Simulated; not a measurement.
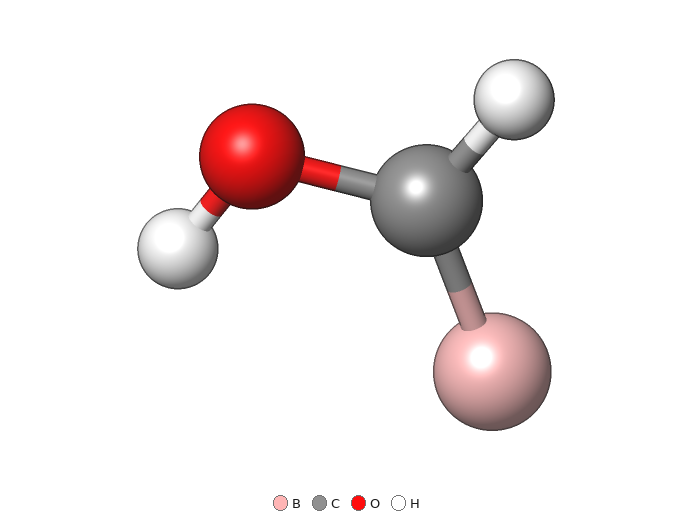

Charge 0, doublet. The geometry was computed by an optimisation with PBE0-D4/def2-TZVP. No frequency run is at hand to confirm it as a minimum. Method: UHF-CCSD(T), frozen core/def2-TZVPP.

> Estimate the ⟨S²⟩ of the determinant.

1.255.

> Give the T1 diagnostic at this level.

0.074.

The determinant isn't a pure spin state (⟨S²⟩ up to 1.25).

Cost: a run of the CCSD(T)/def2-TZVPP calculation behind this (5 atoms in its input) needed 26 s of wall time on 2 threads of Arm Neoverse V2. The host was shared, and the program was a development build.
